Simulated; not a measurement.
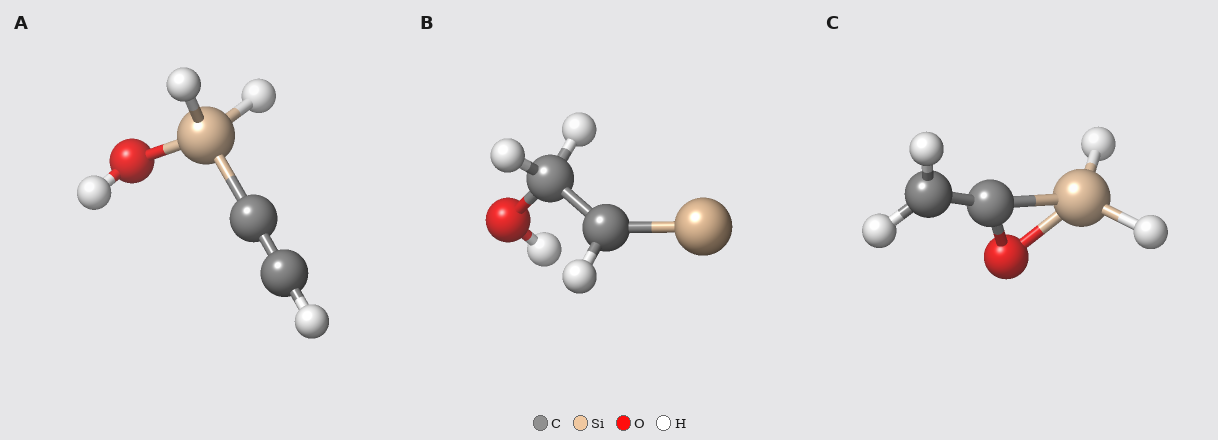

3 stationary structures of one formula. Geometries: PBE0-D4/def2-TZVP. Electronic energies: RHF-CCSD(T) (frozen core)/def2-TZVPP, without zero-point energy. No frequency run is at hand to confirm each as a minimum. Each is one conformer, not always the lowest.

**Rank them by energy, lowest first.**

A is lowest (C1); C lies 27.9 kcal/mol above it (Cs), B lies 54.1 kcal/mol above it (C1).

Time and hardware: 3 timed runs behind this (CCSD(T)/def2-TZVPP; inputs of 8 atoms) took 53 to 63 s of wall time each, on 2 threads of Arm Neoverse V1. The hosts were shared, and the program was a development build.
